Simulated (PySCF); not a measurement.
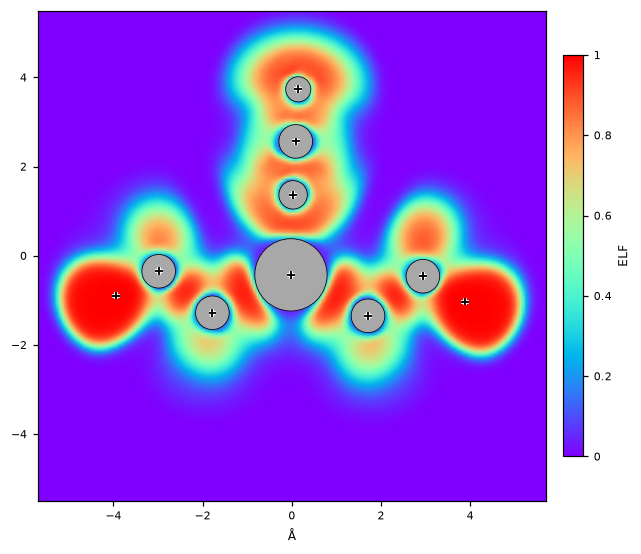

The ELF on a plane through atoms (crosses mark nuclei in the plane; grey discs cover the cores).

Theory: PySCF 2.14.0, PBE0/pcSseg-1 Al:pcSseg-2, SCF density, gas phase, non-relativistic.

Candidates:
A. C$_{4}$H$_{8}$AlF$_{3}$O (SMILES [F][Al]([F])([F])<-[O]1CCCC1)
B. C$_{2}$H$_{3}$AlCl$_{2}$ (SMILES C=[CH][Al]([Cl])[Cl])
C. C$_{5}$H$_{10}$AlNO (SMILES C[CH2][Al]([CH2]C)[N]=C=O)

### Which system is this?

Candidate C: C$_{5}$H$_{10}$AlNO on the plane of atoms C2, Al1 and C9, which holds Al, C, H, N and O. C–O (1.17 Å): the ELF peaks at about 0.85 between the atoms: a short, multiple covalent bond. C–N (1.20 Å): the ELF peaks at about 0.85 between the atoms; a multiple bond.

Time and hardware: 3 timed runs behind this (PBE0/pcSseg-1 Al:pcSseg-2 NMR shielding; inputs of 8 to 18 atoms) took 24 to 82 s of wall time each, on one thread of Intel Xeon at 2.7 GHz. The hosts were shared, so the times are rough.
